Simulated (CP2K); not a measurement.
# C3H7N (azetidine): PM3

What is the energy change on altering one bond length of C3H7N (azetidine) at PM3? 

Program for the calculation: CP2K 2026.2.

5 further runs of the same task are left out: 1 that didn't finish, 4 set aside as unsound or not needed.

## Step 1: The molecule

C3H7N: 11 atoms, total charge 0, spin state singlet. SMILES: `C1CNC1`. Geometry: relaxed at PBE0-D4/def2-TZVP.

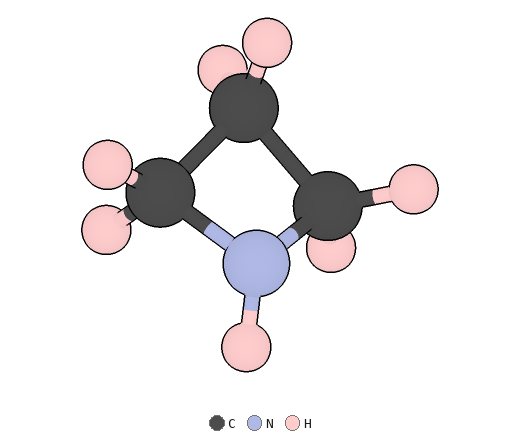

The structure, seen from a chosen angle (carbon dark grey, nitrogen light blue, hydrogen pink).

## Step 2: The energy at PM3

molecule.inp

```
&GLOBAL
  PROJECT_NAME molecule
  RUN_TYPE ENERGY
  PRINT_LEVEL MEDIUM
&END GLOBAL

&FORCE_EVAL
  METHOD QS
  &DFT
    &QS
      METHOD PM3
      EPS_DEFAULT 1.0E-10
      &SE
        &COULOMB
          CUTOFF [angstrom] 50
          RC_RANGE [angstrom] 0
        &END COULOMB
        &EXCHANGE
          CUTOFF [angstrom] 50
          RC_RANGE [angstrom] 0
        &END EXCHANGE
      &END SE
    &END QS
    &POISSON
      PERIODIC NONE
      POISSON_SOLVER ANALYTIC
    &END POISSON
    &SCF
      SCF_GUESS ATOMIC
      EPS_SCF 1.0E-06
      MAX_SCF 100
      ADDED_MOS 2
      &DIAGONALIZATION
        ALGORITHM STANDARD
      &END DIAGONALIZATION
      &MIXING
        METHOD DIRECT_P_MIXING
        ALPHA 0.4
      &END MIXING
    &END SCF
    &PRINT
      &MOMENTS
        PERIODIC F
        REFERENCE COM
        MAX_MOMENT 1
      &END MOMENTS
      &MO ON
        ENERGIES T
        OCCUPATION_NUMBERS T
        NDIGITS 6
        &EACH
          QS_SCF 0
        &END EACH
        ADD_LAST NUMERIC
      &END MO
      &HIRSHFELD OFF
      &END HIRSHFELD
    &END PRINT
  &END DFT
  &SUBSYS
    &CELL
      ABC 18.8 18.6 19.3
      PERIODIC NONE
    &END CELL
    &COORD
      C     -0.695400     0.475810    -0.497970
      C     -0.594330    -0.329730     0.806540
      N      0.647910    -0.931170     0.296130
      C      0.802540     0.175340    -0.661540
      H     -1.300640    -0.032390    -1.248690
      H     -0.999030     1.519150    -0.427920
      H     -0.450250     0.325550     1.676690
      H     -1.391130    -1.043390     1.031510
      H      1.395250    -1.041810     0.969150
      H      1.423960     1.003210    -0.293070
      H      1.161100    -0.120580    -1.650830
    &END COORD
    &TOPOLOGY
      &CENTER_COORDINATES
      &END CENTER_COORDINATES
    &END TOPOLOGY
  &END SUBSYS
&END FORCE_EVAL
```

Run with:

```sh
OMP_NUM_THREADS=1 cp2k.psmp -i molecule.inp > molecule.out 2>&1
```

Standard output, shortened:

```text
CP2K| version string:                                       CP2K version 2026.2
[...]
 GLOBAL| Method name                                                        CP2K
[...]
 GLOBAL| Run type                                                         ENERGY
[...]
                             - Atoms:                                         11
[...]
                             - Spherical basis functions:                     23
[...]
 Number of electrons:                                                         24
[...]
     1 P_Mix/Diag. 0.40E+00    0.0     0.79228973       -15.8617067291 -1.59E+01
[...]
    17 DIIS/Diag.  0.13E-06    0.0     0.00000025       -22.9714360159 -8.26E-12
  *** SCF run converged in    17 steps ***
  Core-core repulsion energy [eV]:                           1657.77843600351730
  Core Hamiltonian energy [eV]:                              -940.09386729157097
  Two-electron integral energy [eV]:                        -2685.53826375279959
  Electronic energy [eV]:                                   -2282.86299916797088
  Total energy [eV]:                                         -625.08456316445347
  Atomic reference energy [eV]:                               625.76388511033599
  Heat of formation [kcal/mol]:                                15.66553746746183
[...]
 SE_DIPOLE| Moment [Debye]         -0.15926204      -1.29089869      -0.59565022
 SE_DIPOLE| Derivative [a.u.]       0.00000000       0.00000000       0.00000000
 ENERGY| Total FORCE_EVAL ( QS ) energy [hartree]            -22.971436015880755
[...]
```

Run time: 0.22 s. Hardware: 1 thread of Arm Neoverse V2, shared host.

## Step 3: The distorted shape, same level

job.inp

```
&GLOBAL
 PROJECT_NAME job
 RUN_TYPE ENERGY
 PRINT_LEVEL MEDIUM
&END GLOBAL

&FORCE_EVAL
 METHOD QS
 &DFT
  &QS
   METHOD PM3
   EPS_DEFAULT 1.0E-10
   &SE
    &COULOMB
     CUTOFF [angstrom] 50
     RC_RANGE [angstrom] 0
    &END COULOMB
    &EXCHANGE
     CUTOFF [angstrom] 50
     RC_RANGE [angstrom] 0
    &END EXCHANGE
   &END SE
  &END QS
  &POISSON
   PERIODIC NONE
   POISSON_SOLVER ANALYTIC
  &END POISSON
  &SCF
   SCF_GUESS ATOMIC
   EPS_SCF 1.0E-06
   MAX_SCF 100
   ADDED_MOS 2
   &DIAGONALIZATION
    ALGORITHM STANDARD
   &END DIAGONALIZATION
   &MIXING
    METHOD DIRECT_P_MIXING
    ALPHA 0.4
   &END MIXING
  &END SCF
  &PRINT
   &MOMENTS
    PERIODIC F
    REFERENCE COM
    MAX_MOMENT 1
   &END MOMENTS
   &MO ON
    ENERGIES T
    OCCUPATION_NUMBERS T
    NDIGITS 6
    &EACH
     QS_SCF 0
    &END EACH
    ADD_LAST NUMERIC
   &END MO
   &HIRSHFELD OFF
   &END HIRSHFELD
  &END PRINT
 &END DFT
 &SUBSYS
  &CELL
   ABC 18.9 18.7 19.3
   PERIODIC NONE
  &END CELL
  &COORD
   C     -0.575906     0.582836    -0.531708
   C     -0.474836    -0.222704     0.772802
   N      0.767404    -0.824144     0.262392
   C      0.922034     0.282366    -0.695278
   H     -1.181146     0.074636    -1.282428
   H     -0.879536     1.626176    -0.461658
   H     -0.330756     0.432576     1.642952
   H     -1.391130    -1.043390     1.031510
   H      1.514744    -0.934784     0.935412
   H      1.543454     1.110236    -0.326808
   H      1.280594    -0.013554    -1.684568
  &END COORD
  &TOPOLOGY
   &CENTER_COORDINATES
   &END CENTER_COORDINATES
  &END TOPOLOGY
 &END SUBSYS
&END FORCE_EVAL
```

Run with:

```sh
OMP_NUM_THREADS=1 cp2k.psmp -i job.inp > job.out 2>&1
```

Standard output, shortened:

```text
CP2K| version string:                                       CP2K version 2026.2
[...]
 GLOBAL| Method name                                                        CP2K
[...]
 GLOBAL| Run type                                                         ENERGY
[...]
                             - Atoms:                                         11
[...]
                             - Spherical basis functions:                     23
[...]
 Number of electrons:                                                         24
[...]
     1 P_Mix/Diag. 0.40E+00    0.0     0.79188883       -15.9113210919 -1.59E+01
[...]
    17 DIIS/Diag.  0.19E-06    0.0     0.00000039       -22.9606815332 -4.36E-12
  *** SCF run converged in    17 steps ***
  Core-core repulsion energy [eV]:                           1649.56190152452655
  Core Hamiltonian energy [eV]:                              -938.99851606666164
  Two-electron integral energy [eV]:                        -2670.71060853451127
  Electronic energy [eV]:                                   -2274.35382033391716
  Total energy [eV]:                                         -624.79191880939061
  Atomic reference energy [eV]:                               625.76388511033599
  Heat of formation [kcal/mol]:                                22.41407714980848
[...]
 SE_DIPOLE| Moment [Debye]         -0.14948885      -1.27991484      -0.60072955
 SE_DIPOLE| Derivative [a.u.]       0.00000000       0.00000000       0.00000000
 ENERGY| Total FORCE_EVAL ( QS ) energy [hartree]            -22.960681533249314
[...]
```

Run time: 0.22 s. Hardware: 1 thread of Arm Neoverse V2, shared host.

## Step 4: Summary of results

At PM3:

| quantity | value |
| --- | --- |
| first shape: total energy | -22.97144 Eh |
| first shape: dipole moment | 1.43 D |
| first shape: HOMO energy | -9.33 eV |
| first shape: LUMO energy | 2.86 eV |
| first shape: HOMO–LUMO gap | 12.19 eV |
| first shape: heat of formation | 15.7 kcal/mol |
| distorted shape: total energy | -22.96068 Eh |
| distorted shape: dipole moment | 1.42 D |
| distorted shape: HOMO energy | -9.30 eV |
| distorted shape: LUMO energy | 2.79 eV |
| distorted shape: HOMO–LUMO gap | 12.09 eV |
| distorted shape: heat of formation | 22.4 kcal/mol |
| energy change with the C2–H8 bond stretched from 1.093 to 1.257 Å | 0.293 eV |

What this shows: With the C2–H8 bond stretched from 1.093 to 1.257 Å the energy rises by 0.29 eV (28.2 kJ/mol). The first shape isn't relaxed at this level, so the change isn't measured from a minimum.
